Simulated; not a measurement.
## Geometry relaxation of WH8O2 (part 1 of 2)

The run: geometry relaxation of WH8O2. Method and program: RKS PBE-D4/def2-SVP.

The input holds or restrains some coordinates. It belongs to a series of runs on one base structure; here: pulled along the bonds that form and break, towards end B. Figures and captions count atoms from 1; the log counts them from 0 in places.

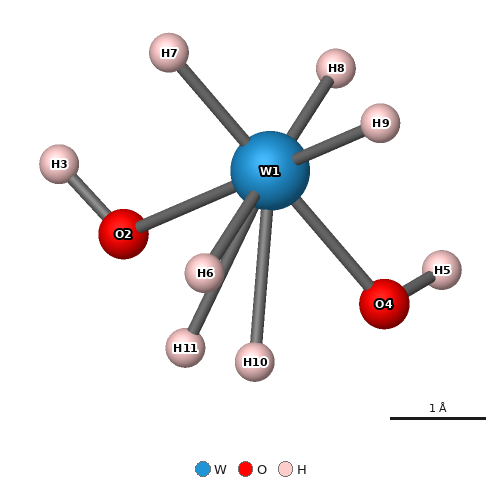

Fig. 1: The structure as given in the input (ball-and-stick view, seen at a tilt; atoms are numbered from 1 in the order of the input). Sticks mark near contacts. Bond lengths as drawn: H–O 1.01 Å, H–W 1.72 to 2.18 Å and O–W 1.94 to 2.29 Å.

The input:
```yaml
crystal:
  periodic: [false, false, false]
  atoms:
    - { symbol: W, position_ang: [0.0, 0.0, 0.0] }
    - { symbol: O, position_ang: [0.0, 0.0, 2.29] }
    - { symbol: H, position_ang: [-0.9095, -0.2814, 2.6271] }
    - { symbol: O, position_ang: [1.94, 0.0, 0.0] }
    - { symbol: H, position_ang: [2.2771, -0.9519, -0.0197] }
    - { symbol: H, position_ang: [0.0, 1.72, 0.0] }
    - { symbol: H, position_ang: [-1.72, 0.0, 0.0] }
    - { symbol: H, position_ang: [0.0, -1.72, 0.0] }
    - { symbol: H, position_ang: [0.0, 0.0, -1.72] }
    - { symbol: H, position_ang: [1.3275, 1.3829, 0.637] }
    - { symbol: H, position_ang: [1.0111, 1.0533, 1.625] }
basis:
  gaussian: { orbitals: def2-SVP }
hamiltonian:
  xc: pbe
  dispersion: d4
relax:
  f_tol: 0.15
  max_steps: 25
  restrain:
    - { distance: [0, 9], at: 1.72, k: 30.0 }
    - { distance: [10, 1], at: 1.01, k: 30.0 }
    - { distance: [0, 1], at: 3.14, k: 30.0 }
    - { distance: [10, 9], at: 1.86, k: 30.0 }
output:
  orbitals: {}
```

Launch command:
```bash
dft run input.yaml --threads 2 --pin off --max-ram 3072MiB --backend cpu --events-out ev --progress --plain --runs-dir out
```

What the program printed:
```
The last accepted step is kept in [file] (removed where the run ends without a failure and the disk answers)
Engine: dft, aarch64-unknown-linux-gnu
Functional definition: PBE
  parameter kappa = 0.804
  parameter beta = 0.06672455060314922
  exchange = pbe_x(kappa = kappa, mu = beta*pi^2/3)
  correlation = pbe_c(beta = beta)
1057 factors; their error is unknown
mean field evaluation 1: about -6023.9148 eV, gradient 7.9e1 eV
mean field evaluation 2: about -5740.2578 eV, gradient 3.0e2 eV
mean field evaluation 4: about -5986.0814 eV, gradient 1.5e2 eV
mean field evaluation 8: about -6030.4187 eV, gradient 4.9e1 eV
mean field evaluation 16: about -6036.0455 eV, gradient 1.3e-5 eV
mean field -6036.04553290 eV, -221.8205819556 hartree, gradient 1.3e-5 eV, S^2 0.000000; 3 other end points of the search recorded, 0 dependent functions left out
the calculation of the forces begins
reference -6036.04560128 eV, -221.8205844683 hartree; 19, 19 occupied and 81, 81 virtual orbitals, 1057 factors
relax step   1: F+E_penalty+E_count = -6036.26504305 eV  Δ(F+E_penalty+E_count) = +0.000e0 eV  max|allowed force component| = 6.505e0 eV/Å  E_restraint = 26.41422072 eV  max|allowed force component, restraints' pulls added| = 2.628e1 eV/Å  Δτ_max = 0.0000 Å  (95 SCF iters, accepted)
  distance W 0 - H 9 = 2.0200 Å
  distance H 10 - O 1 = 1.6044 Å
  distance W 0 - O 1 = 2.2900 Å
  distance H 10 - H 9 = 1.0885 Å
these checks for a lower state are left out or cut short: starts, cluster_reference, orbital_swaps, neighbouring_geometries, increment
1057 factors; their error is unknown
mean field evaluation 32: about -6035.8013 eV, gradient 5.8e-2 eV
mean field -6035.74807262 eV, -221.8096504917 hartree, gradient 1.7e-5 eV, S^2 0.000000; 0 other end points of the search recorded, 0 dependent functions left out
[... from here on the field's lines of each further geometry are left out, up to the last ...]
relax step   2: F+E_penalty+E_count = -6035.96082182 eV  Δ(F+E_penalty+E_count) = +3.042e-1 eV  max|allowed force component| = 4.051e0 eV/Å  E_restraint = 12.84034018 eV  max|allowed force component, restraints' pulls added| = 1.819e1 eV/Å  Δτ_max = 0.1987 Å  (46 SCF iters, accepted)
relax step   3: F+E_penalty+E_count = -6036.67582148 eV  Δ(F+E_penalty+E_count) = -7.150e-1 eV  max|allowed force component| = 3.521e0 eV/Å  E_restraint = 4.44495241 eV  max|allowed force component, restraints' pulls added| = 1.084e1 eV/Å  Δτ_max = 0.1949 Å  (45 SCF iters, accepted)
relax step   4: F+E_penalty+E_count = -6038.28729201 eV  Δ(F+E_penalty+E_count) = -1.611e0 eV  max|allowed force component| = 3.831e0 eV/Å  E_restraint = 0.58226187 eV  max|allowed force component, restraints' pulls added| = 5.435e0 eV/Å  Δτ_max = 0.1954 Å  (45 SCF iters, accepted)
relax step   5: F+E_penalty+E_count = -6040.00529679 eV  Δ(F+E_penalty+E_count) = -1.718e0 eV  max|allowed force component| = 1.811e0 eV/Å  E_restraint = 0.03813216 eV  max|allowed force component, restraints' pulls added| = 1.942e0 eV/Å  Δτ_max = 0.1975 Å  (37 SCF iters, accepted)
relax step   6: F+E_penalty+E_count = -6040.91465775 eV  Δ(F+E_penalty+E_count) = -9.094e-1 eV  max|allowed force component| = 1.155e0 eV/Å  E_restraint = 0.01392323 eV  max|allowed force component, restraints' pulls added| = 1.155e0 eV/Å  Δτ_max = 0.1962 Å  (38 SCF iters, accepted)
relax step   7: F+E_penalty+E_count = -6041.31961587 eV  Δ(F+E_penalty+E_count) = -4.050e-1 eV  max|allowed force component| = 1.337e0 eV/Å  E_restraint = 0.00968229 eV  max|allowed force component, restraints' pulls added| = 1.515e0 eV/Å  Δτ_max = 0.1949 Å  (37 SCF iters, accepted)
relax step   8: F+E_penalty+E_count = -6041.38291028 eV  Δ(F+E_penalty+E_count) = -6.329e-2 eV  max|allowed force component| = 1.275e0 eV/Å  E_restraint = 0.01114289 eV  max|allowed force component, restraints' pulls added| = 1.188e0 eV/Å  Δτ_max = 0.1745 Å  (39 SCF iters, accepted)
relax step   9: F+E_penalty+E_count = -6041.41645933 eV  Δ(F+E_penalty+E_count) = -3.355e-2 eV  max|allowed force component| = 7.800e-1 eV/Å  E_restraint = 0.00810464 eV  max|allowed force component, restraints' pulls added| = 4.046e-1 eV/Å  Δτ_max = 0.2000 Å  (39 SCF iters, accepted)
relax step  10: F+E_penalty+E_count = -6041.29598616 eV  Δ(F+E_penalty+E_count) = +1.205e-1 eV  max|allowed force component| = 1.015e0 eV/Å  E_restraint = 0.00861045 eV  max|allowed force component, restraints' pulls added| = 1.015e0 eV/Å  Δτ_max = 0.1995 Å  (39 SCF iters, rejected (line search))
relax step  11: F+E_penalty+E_count = -6041.45409911 eV  Δ(F+E_penalty+E_count) = -3.764e-2 eV  max|allowed force component| = 8.494e-1 eV/Å  E_restraint = 0.01250902 eV  max|allowed force component, restraints' pulls added| = 2.238e-1 eV/Å  Δτ_max = 0.0993 Å  (34 SCF iters, accepted)
relax step  12: F+E_penalty+E_count = -6041.48309548 eV  Δ(F+E_penalty+E_count) = -2.900e-2 eV  max|allowed force component| = 5.790e-1 eV/Å  E_restraint = 0.01057940 eV  max|allowed force component, restraints' pulls added| = 2.072e-1 eV/Å  Δτ_max = 0.0999 Å  (33 SCF iters, accepted)
relax step  13: F+E_penalty+E_count = -6041.51680757 eV  Δ(F+E_penalty+E_count) = -3.371e-2 eV  max|allowed force component| = 1.158e0 eV/Å  E_restraint = 0.00605812 eV  max|allowed force component, restraints' pulls added| = 1.081e0 eV/Å  Δτ_max = 0.1428 Å  (39 SCF iters, accepted)
relax step  14: F+E_penalty+E_count = -6041.56801880 eV  Δ(F+E_penalty+E_count) = -5.121e-2 eV  max|allowed force component| = 1.444e0 eV/Å  E_restraint = 0.00303113 eV  max|allowed force component, restraints' pulls added| = 1.508e0 eV/Å  Δτ_max = 0.1722 Å  (39 SCF iters, accepted)
relax step  15: F+E_penalty+E_count = -6041.71329341 eV  Δ(F+E_penalty+E_count) = -1.453e-1 eV  max|allowed force component| = 1.792e0 eV/Å  E_restraint = 0.00149128 eV  max|allowed force component, restraints' pulls added| = 1.792e0 eV/Å  Δτ_max = 0.1958 Å  (38 SCF iters, accepted)
relax step  16: F+E_penalty+E_count = -6041.96074506 eV  Δ(F+E_penalty+E_count) = -2.475e-1 eV  max|allowed force component| = 1.515e0 eV/Å  E_restraint = 0.00641827 eV  max|allowed force component, restraints' pulls added| = 1.515e0 eV/Å  Δτ_max = 0.1952 Å  (37 SCF iters, accepted)
relax step  17: F+E_penalty+E_count = -6042.14129888 eV  Δ(F+E_penalty+E_count) = -1.806e-1 eV  max|allowed force component| = 8.212e-1 eV/Å  E_restraint = 0.00886604 eV  max|allowed force component, restraints' pulls added| = 8.212e-1 eV/Å  Δτ_max = 0.1971 Å  (38 SCF iters, accepted)
relax step  18: F+E_penalty+E_count = -6042.20875463 eV  Δ(F+E_penalty+E_count) = -6.746e-2 eV  max|allowed force component| = 1.083e0 eV/Å  E_restraint = 0.00444642 eV  max|allowed force component, restraints' pulls added| = 9.698e-1 eV/Å  Δτ_max = 0.1953 Å  (38 SCF iters, accepted)
relax step  19: F+E_penalty+E_count = -6042.27424166 eV  Δ(F+E_penalty+E_count) = -6.549e-2 eV  max|allowed force component| = 1.185e0 eV/Å  E_restraint = 0.00375765 eV  max|allowed force component, restraints' pulls added| = 1.157e0 eV/Å  Δτ_max = 0.1913 Å  (38 SCF iters, accepted)
relax step  20: F+E_penalty+E_count = -6042.31330087 eV  Δ(F+E_penalty+E_count) = -3.906e-2 eV  max|allowed force component| = 1.198e0 eV/Å  E_restraint = 0.00504294 eV  max|allowed force component, restraints' pulls added| = 1.149e0 eV/Å  Δτ_max = 0.1947 Å  (39 SCF iters, accepted)
relax step  21: F+E_penalty+E_count = -6042.35190630 eV  Δ(F+E_penalty+E_count) = -3.861e-2 eV  max|allowed force component| = 6.257e-1 eV/Å  E_restraint = 0.00686705 eV  max|allowed force component, restraints' pulls added| = 2.867e-1 eV/Å  Δτ_max = 0.2000 Å  (38 SCF iters, accepted)
relax step  22: F+E_penalty+E_count = -6042.36929346 eV  Δ(F+E_penalty+E_count) = -1.739e-2 eV  max|allowed force component| = 5.276e-1 eV/Å  E_restraint = 0.00802954 eV  max|allowed force component, restraints' pulls added| = 1.202e-1 eV/Å  Δτ_max = 0.0587 Å  (32 SCF iters, accepted)
relax step  23: F+E_penalty+E_count = -6042.36082401 eV  Δ(F+E_penalty+E_count) = +8.469e-3 eV  max|allowed force component| = 1.225e0 eV/Å  E_restraint = 0.00591429 eV  max|allowed force component, restraints' pulls added| = 1.190e0 eV/Å  Δτ_max = 0.1960 Å  (31 SCF iters, rejected (line search))
relax step  24: F+E_penalty+E_count = -6042.37592941 eV  Δ(F+E_penalty+E_count) = -6.636e-3 eV  max|allowed force component| = 6.532e-1 eV/Å  E_restraint = 0.00614971 eV  max|allowed force component, restraints' pulls added| = 5.023e-1 eV/Å  Δτ_max = 0.0956 Å  (31 SCF iters, accepted)
the calculation of the forces begins
reference -6042.18634669 eV, -222.0462526999 hartree; 19, 19 occupied and 81, 81 virtual orbitals, 1057 factors
relax step  25: F+E_penalty+E_count = -6042.38581519 eV  Δ(F+E_penalty+E_count) = -9.886e-3 eV  max|allowed force component| = 5.026e-1 eV/Å  E_restraint = 0.00685191 eV  max|allowed force component, restraints' pulls added| = 1.417e-1 eV/Å  Δτ_max = 0.1000 Å  (31 SCF iters, accepted)
  distance W 0 - H 9 = 1.7068 Å
  distance H 10 - O 1 = 0.9958 Å
  distance W 0 - O 1 = 3.1317 Å
  distance H 10 - H 9 = 1.8637 Å
1057 factors; their error is unknown
mean field evaluation 224: about -6041.8833 eV, gradient 1.2e1 eV
```

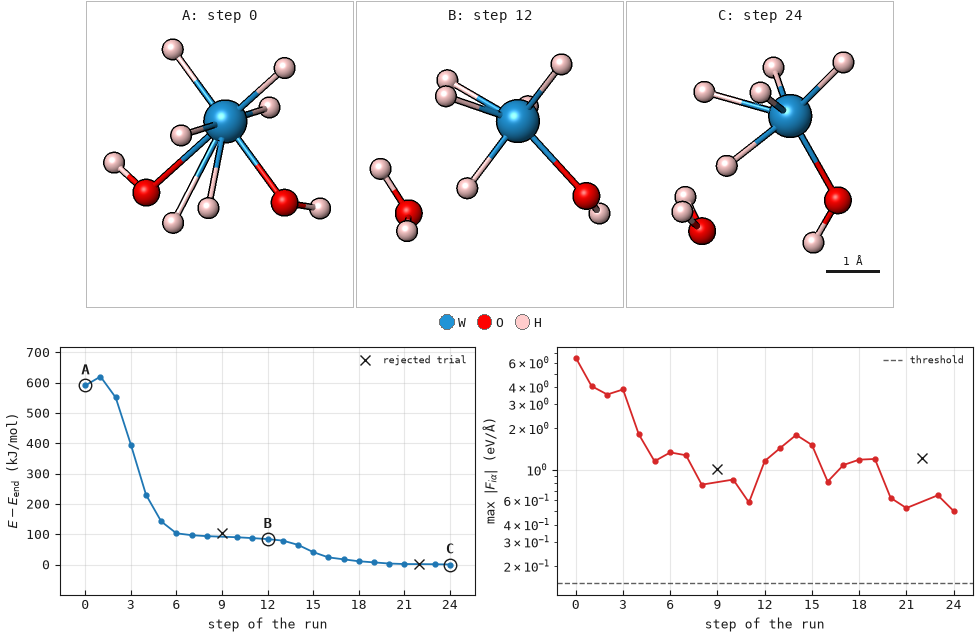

Fig. 2: Frames of the restrained relaxation (ball-and-stick view, seen at a tilt) above the curves, on which the letters mark them (the first geometry is step 0 here and step 1 in the log).

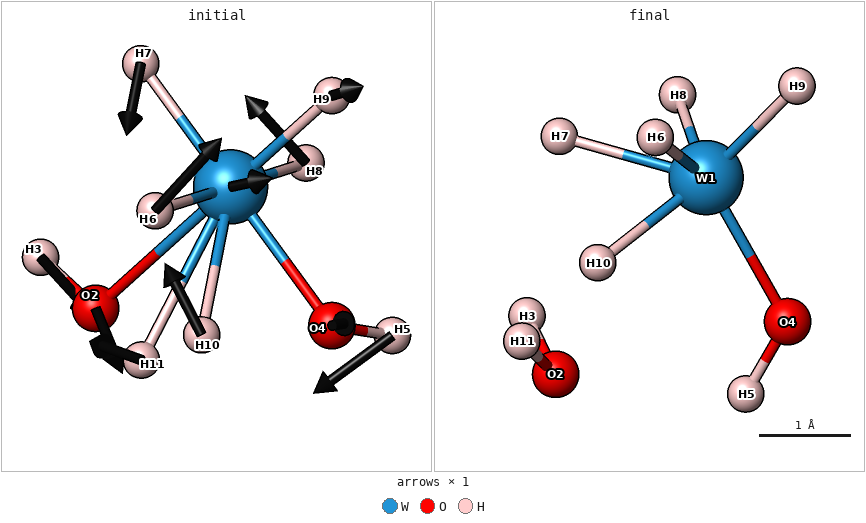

Fig. 3: Before (left) and after (right) the restrained relaxation, at one scale (ball-and-stick view, seen at a tilt). The black arrows give the displacements, at true length. The atom that moves furthest after the best rigid fit is H6 (1.16 Å). Largest moves by element: H 1.16 Å, O 0.80 Å, W 0.55 Å. Distances before and after: W1–O2 2.290 → 3.132 Å, W1–H11 2.185 → 2.811 Å, O2–H11 1.604 → 0.996 Å, W1–H10 2.020 → 1.707 Å. New bonds form: O2–H11 (1.60 → 1.00 Å). Bonds break: W1–H11 (2.18 → 2.81 Å), W1–O2 (2.29 → 3.13 Å). Among the angles that change: H7–W1–H10 131.1° → 62.3°, H6–W1–H8 180.0° → 123.3°, O4–W1–H7 180.0° → 131.6°. Over 24 geometry steps the energy falls by 590.6 kJ/mol. Largest force component: 6.5 eV/Å at the start, 0.5 eV/Å at the end. The line search rejected the trial steps at points 9, 22 (counted from 0) and went back. (Atoms are counted from 1 in the order of the input.)

```
mean field -6042.18628760 eV, -222.0462505282 hartree, gradient 1.4e-5 eV, S^2 0.000000; 1 other end points of the search recorded, 0 dependent functions left out
the calculation of the forces begins
reference -6042.18634669 eV, -222.0462526999 hartree; 19, 19 occupied and 81, 81 virtual orbitals, 1057 factors
Total energy: -6042.38587428 eV, -222.0535852037 hartree
Atom 0 at     0.196824     0.003974    -0.493315 Å, force     0.138227     0.315380     0.502623 eV/Å
Atom 1 at     0.818219    -0.195512     2.569675 Å, force    -0.344730     0.457642    -0.405563 eV/Å
Atom 2 at    -0.001238    -0.702805     2.738432 Å, force     0.083242    -0.013251     0.025651 eV/Å
Atom 3 at     1.936632    -0.529223    -0.055325 Å, force     0.046923    -0.044871    -0.109957 eV/Å
Atom 4 at     2.285787    -0.477553     0.860781 Å, force    -0.075928     0.030859     0.061431 eV/Å
Atom 5 at    -0.207643     1.556216    -1.081412 Å, force     0.007136     0.010693     0.011723 eV/Å
Atom 6 at    -1.104996     0.528667     0.477549 Å, force     0.029488     0.022404     0.004329 eV/Å
```

The PBE-D4/def2-SVP relaxation behind this (11 atoms in its input) needed 56 s of wall time on 2 threads of Arm Neoverse V1, with a peak memory of 0.14 GiB. The host was shared, and the program was a development build.
